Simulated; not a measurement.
## Single-point calculation of Fe

Fe (Fd-3m, 2 atoms in the cell), computed with DFT, PBEsol, plane waves, norm-conserving potentials.

The run did not end well.

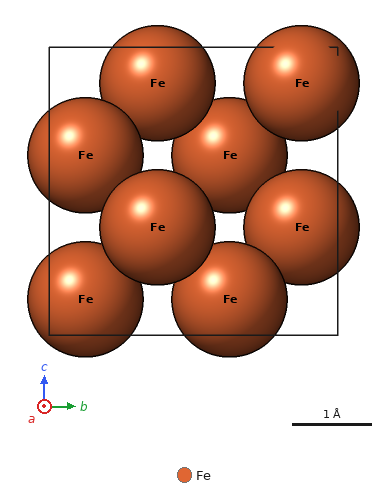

Fig. 1: The structure as given in the input (spheres-only view of the cell 4 times as large as that of the calculation, set on its symmetry axes, along the a axis). An atom can appear more than once, as a periodic image.

What the run reported:

```json
{"quantity": "outcome", "value": "stopped at the time limit"}
{"quantity": "space group (tolerance 0.01 Å)", "value": "Fd-3m (227)"}
{"quantity": "hardware", "value": "1 thread of Arm Neoverse V1, 112 GiB of memory available, shared host"}
{"quantity": "wall time", "value": "2 min"}
{"quantity": "peak memory", "value": "2.6 GiB"}
```

Diagnosis:

Settings chosen away from the usual ones: hamiltonian.pseudopotentials = {"kind": "nc", "accuracy": "standard"}, crystal.symmetry = {"detect": false}. The run was cut off by its time limit, so the output is incomplete. The program warns: cancelled by the caller after 1 completed SCF iterations.

The input:
```yaml
crystal:
  lattice:
    - [0.0, 1.8413375834, 1.8413375834]
    - [1.8413375834, 0.0, 1.8413375834]
    - [1.8413375834, 1.8413375834, 0.0]
  atoms:
    - { symbol: Fe, position: [-0.125, -0.125, -0.125], spin: 2.5 }
    - { symbol: Fe, position: [0.125, 0.125, 0.125], spin: 2.5 }
  symmetry: { detect: false }
magnetization:
  spin_polarized: true
kpoints:
  mp_grid: { grid: [15, 15, 15] }
  band_path:
    path:
      - [0.0, 0.0, 0.0]
      - [0.5, 0.0, 0.5]
      - [0.625, 0.25, 0.625]
      - [0.375, 0.375, 0.75]
      - [0.0, 0.0, 0.0]
      - [0.5, 0.5, 0.5]
      - [0.5, 0.25, 0.75]
      - [0.5, 0.0, 0.5]
    npoints: 8
scf:
  occupations: { method: fermi_dirac, width: 0.08 }
hamiltonian:
  xc: pbesol
  pseudopotentials: { kind: nc, accuracy: standard }
output:
  forces: true
  stress: true
  eigenvalues: true
  populations: true
  write_density: true
  write_potential: true
  elf: true
  volumetric_format: npy
```

Launched with:
```bash
dft run input.yaml --threads 1 --pin off --max-ram 3072MiB --backend cpu --events-out ev --progress --plain --runs-dir out
```

Output:
```
Engine: dft, aarch64-unknown-linux-gnu
Pseudopotentials: kind: nc
Pseudopotential: Fe, nc, valence charge 16, recommended cutoff 1224.512381 eV (normal), Fe.nc.paw (PseudoDojo's, or run here from an input of PseudoDojo's; its table is named by hamiltonian.pseudopotentials.accuracy)
Functional definition: PBEsol
  exchange = pbesol_x
  correlation = pbesol_c
Crystal: 2 atoms, lattice volume = 12.486 Å³
Basis set: ecut = 1224.512381 eV, 1243 PW (Γ), exchange–correlation on 60×60×60 points (8 copies of the dense FFT grid, shifted against one another)
Bands: 23, of which v1, the nominal top of the filled ones, is band 16 counted from 1 (15 counted from 0)
Symmetry: 1 space group operations
k-points: 1688 of 3375 (time reversal used)
Non-local potential: Fe, projectors of the file, l = 0: 2, l = 1: 2, l = 2: 2
Initial density: superposition of atomic densities (chi_scale 0.1, normalization cell)
Starting moments: Σ|m| = 5 μB on 2 of 2 sites
Initial wavefunctions: pseudopotential atomic-orbital guess
Functional: x = pbesol(κ = 0.804, μ = 0.12345679012345678), c = pbesol(β = 0.046)
SCF iter   1: F=—  HF=-6792.888319 eV  |F-HF|=—  |Δ(HF+E_count)|=         —  Δρ=3.46e-1 (↑2.42e-1 ↓3.46e-1)  dr2=2.85e0  dr2_m=9.30e0  M=1.292 μB ∫|m|=1.292 μB  β_m=0.30  ethr=3.10e-3  ⟨swp⟩=6.4  Hψ=384290  notcnv=0
preconditioner: auto → none  [metal: Δε(μ)=0.002 eV  Ē_g=16.236 eV  σ=0.080 eV  W_gap=0.01  n_scr=8 (ndim 8)  ℏωp=42.0 eV  f_vac=0.000  D(μ)=1.52/eV (n_scr^D=14)  sad-step TF]
Error: SIGTERM received: cancelled by the caller after 1 completed SCF iterations
```
